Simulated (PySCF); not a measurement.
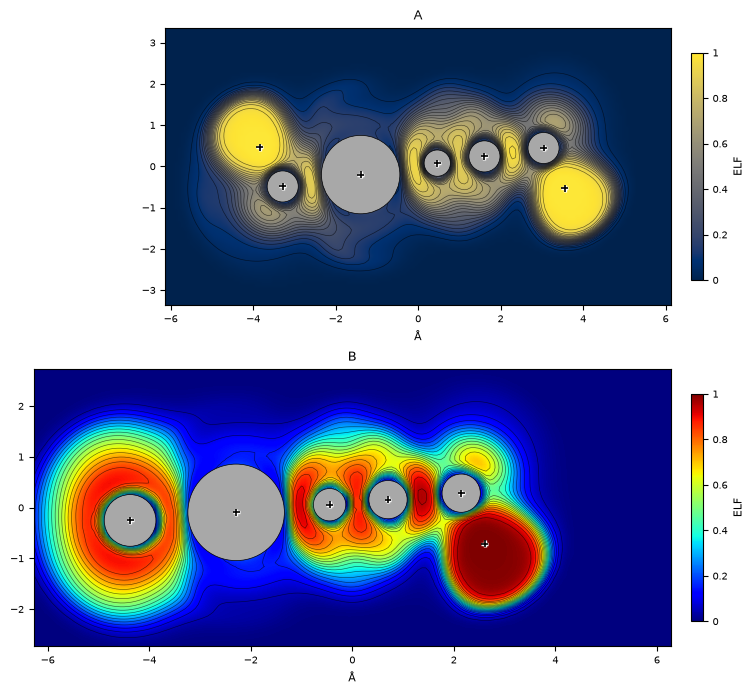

The electron localisation function of 2 systems, each on a plane through atoms (crosses mark nuclei in the plane; grey discs cover the cores).

Computed with B3LYP/def2-SVPD, SCF density, gas phase in PySCF 2.14.0.

System 1: C3H6CuN (Cu(NCMe)Me), the plane of atoms C3, C4 and H7. Geometry: PBE0-D3(BJ)/def2-SVP.

```xyz
11

Cu    0.0194   -0.0011   -1.3687
N     0.0213   -0.0019    0.5096
C     0.0130   -0.0059    1.6651
C     0.0011   -0.0122    3.1124
H    -0.5551    0.8593    3.4873
H     1.0301    0.0261    3.4979
H    -0.4853   -0.9276    3.4796
C     0.0140   -0.0042   -3.2799
H    -1.0121   -0.0166   -3.6888
H     0.5347   -0.8888   -3.6885
H     0.5169    0.8874   -3.6953
```

System 2: C2H3ClCuN (Cu(NCMe)Cl), the plane of atoms C3, C4 and H6. Geometry: PBE0-D3(BJ)/def2-SVP.

| atom | x (Å) | y (Å) | z (Å) |
| --- | --- | --- | --- |
| Cu | 0.0226 | -0.0045 | -2.7201 |
| N | 0.0273 | -0.0106 | -0.8732 |
| C | 0.0221 | -0.0143 | 0.2824 |
| C | 0.0157 | -0.0166 | 1.7291 |
| H | 0.2687 | 0.9847 | 2.1068 |
| H | 0.7531 | -0.7393 | 2.1069 |
| H | -0.9814 | -0.2967 | 2.0991 |
| Cl | 0.0100 | 0.0116 | -4.8147 |

Which map belongs to which system?

Panel A is system 1, C3H6CuN: the plane holds Cu, N, C and H. C–N (1.16 Å): the ELF peaks at about 0.90 between the atoms (a short, multiple covalent bond). Panel B is system 2, C2H3ClCuN: the plane holds Cu, N, C, H and Cl. C–N (1.16 Å): the ELF peaks at about 0.85 between the atoms; a short, multiple covalent bond.

Timing: of two timed runs behind this (TDDFT B3LYP/def2-SVPD; inputs of 8 to 11 atoms), the shorter needed 25 s of wall time and the longer 35 s, on one thread of Arm Neoverse V1 or Arm Neoverse V2. The hosts were shared with other jobs, which can slow a run.
